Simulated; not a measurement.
# Is the response still linear at 0.5 V/Å? 2H-MoS2 under Sc2COF MXene, AA'

The dipole of a slab grows in proportion to a weak field along its normal. Does the weak-field slope carry to a strong field?

How it was computed: unnamed code, plane waves with PAW datasets (the program's set soft_2), r2SCAN-D4; atoms held at their relaxed places, 18 Å of vacuum, dipole correction, cell area 8.94 Å², spin-polarised, 18×18 k-points, smearing 0.05 eV. Without field the slab has no gap over 0.05 eV.

| run | field (V/Å) | dipole (e·Å) |
| --- | --- | --- |
| run 1 | −0.10 | −0.12615 |
| run 2 | 0.00 | −0.07553 |
| run 3 | 0.10 | −0.02483 |
| run 4 | 0.50 | ? |

Q: Estimate the withheld value from the rows shown.

A least-squares line through the 3 rows shown has slope 0.506600 and intercept −0.075503; no row lies more than 0.00003 e·Å off it. A perfect conductor with that slope would be 180.95 × 0.50660 / 8.94 = 10.25 Å thick. At 0.50 it gives 0.506600 × 0.50 + (−0.075503) = 0.17780 e·Å, beyond the rows fitted. Rounding and scatter of the rows alone allow about ±0.00013 e·Å there.

The run itself gives 0.19623 e·Å: a miss of +0.01843 e·Å. That is 7.3 % of the induced dipole, a departure from the straight line.

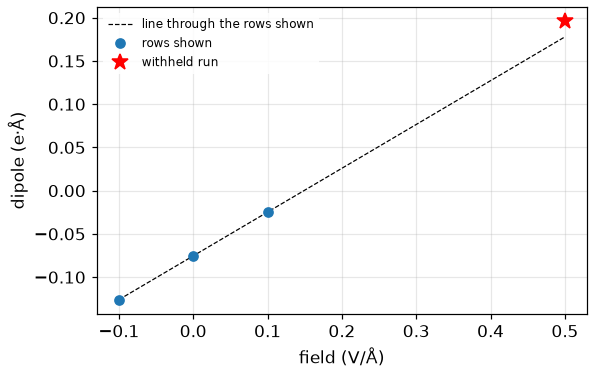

The fit and the withheld run.

Caveats: Ions are held, so this is the electronic response. Of the series that stay linear within 1 %, this collection keeps about one in seven, and it keeps all that bend. With a small gap or none the response hangs on mesh and smearing, which were not varied here.

Wall times in the study that this comes from, which may hold more runs than are used here (r2SCAN-D4, spin-polarised, Sc2MoCS2OF, 8 atoms, cutoff 500 eV), all on 4 threads of Arm Neoverse V2, shared host:

| run | k-mesh | runs | wall time |
| --- | --- | --- | --- |
| cell relaxation | 12×12×1 | 1 | 11 min |
| SCF, bands and DOS | 18×18×1 | 2 | 1.9 to 2 min each |
| SCF and bands | 18×18×1 | 3 | 1.7 to 2 min each |
